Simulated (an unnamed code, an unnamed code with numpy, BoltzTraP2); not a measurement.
# KAgF2 (invented, alpha-NaFeO2 type): Seebeck coefficient, 600 K against p-type doping, fitted and tested on a withheld row

System: KAgF2 (invented, alpha-NaFeO2 type), 1 K, 1 Ag and 2 F in the cell, space group R-3m. Cell as run: a = 6.274, b = 6.274, c = 6.274 Å, angles 34.5, 34.5, 34.5°, 4 atoms. From the study “Band extrema and thermoelectric coefficients of KAgF2 (invented, alpha-NaFeO2 type)”.

Method: DFT PBE, scalar-relativistic, plane waves, PAW (unnamed code). Settings shared by all rows: cutoff 420 eV. Semilocal functionals usually give gaps that are too small, and light masses that are too light along with them. Spin–orbit coupling is left out, which can shift and split bands of the heavier elements. The structure was built on a prototype and is not known to exist; its stability against other structures was not tested.

Boltzmann transport in rigid bands with a constant relaxation time, without phonon drag. Mean of the diagonal.

Computed values, one withheld:

| p-type doping (cm⁻³) | Seebeck coefficient, 600 K (μV/K) |
| --- | --- |
| 1.000e17 | 1122.1 |
| 1.000e18 | 923.7 |
| 3.000e18 | ? |
| 1.000e19 | 725.2 |
| 3.000e19 | 630.5 |
| 1.000e20 | 526.7 |
| 3.000e20 | 431.9 |
| 1.000e21 | 327.5 |

**Question.** Fit the rows given and predict the Seebeck coefficient, 600 K at p-type doping = 3.000e18 cm⁻³.

**Law.** For a non-degenerate semiconductor the Seebeck coefficient moves by (k/e) ln 10 = 198 μV/K for each decade of carriers, a straight line in log10 n. Only rows with |S| over 200 μV/K (a picked bound, near the onset of degeneracy) and past any maximum of |S| are used. In symbols, S = c0 + c1 log10 n, with Seebeck coefficient, 600 K in μV/K.

**Fit.** Least squares on 7 rows: the means are 19.2791 for log10 n and 669.657 for the value; the sums about the means are Sxx = 11.8636 and Sxy = -2356.05. So c1 = Sxy/Sxx = -198.594 and c0 = 669.657 − c1 × 19.2791 = 4498.38.

| p-type doping (cm⁻³) | log10 n | computed | fit | computed − fit |
| --- | --- | --- | --- | --- |
| 1.000e17 | 17 | 1122.1 | 1122.28 | -0.18 |
| 1.000e18 | 18 | 923.7 | 923.69 | 0.01 |
| 1.000e19 | 19 | 725.2 | 725.09 | 0.11 |
| 3.000e19 | 19.477 | 630.5 | 630.36 | 0.14 |
| 1.000e20 | 20 | 526.7 | 526.50 | 0.20 |
| 3.000e20 | 20.477 | 431.9 | 431.77 | 0.13 |
| 1.000e21 | 21 | 327.5 | 327.91 | -0.41 |

The slope is -199 μV/K a decade, 100 % of the non-degenerate 198.

**Prediction.** At p-type doping = 3.000e18 cm⁻³, log10 n = 18.477, so the law predicts 828.96 μV/K. The computed value is 829.0 μV/K, within one unit of its last digit of the prediction. The row lies between fitted rows, so this is an interpolation. The miss is of the size of the rounding of the printed values.

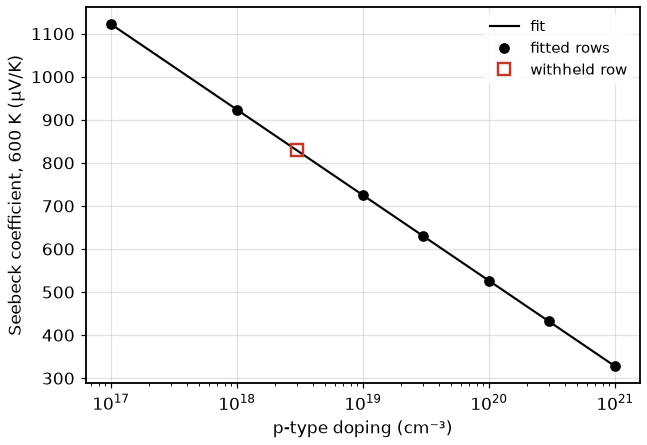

The rows, the fitted law and the withheld row.

Wall times in the study that this comes from, which may hold more runs than are used here (unnamed code, PBE, KAgF2, 4 atoms, cutoff 420 eV), all on 2 threads of Arm Neoverse V2, shared host:

| run | k-mesh | dense mesh | runs | wall time |
| --- | --- | --- | --- | --- |
| SCF | 6×6×6 | – | 1 | 1.5 s |
| cell relaxation | 9×9×9 | – | 2 | 14 to 34 s each |
| SCF, dense-mesh levels and bands, from a saved state | 9×9×9 | 18×18×18 | 1 | 21 s |
| SCF and states at listed k-points, from a saved state | 9×9×9 | – | 1 | 8.3 s |

[Hosts, paths, dates, database ids (printed as entryN), source tags and the programs' standing remarks are cut or masked in the printed files.]
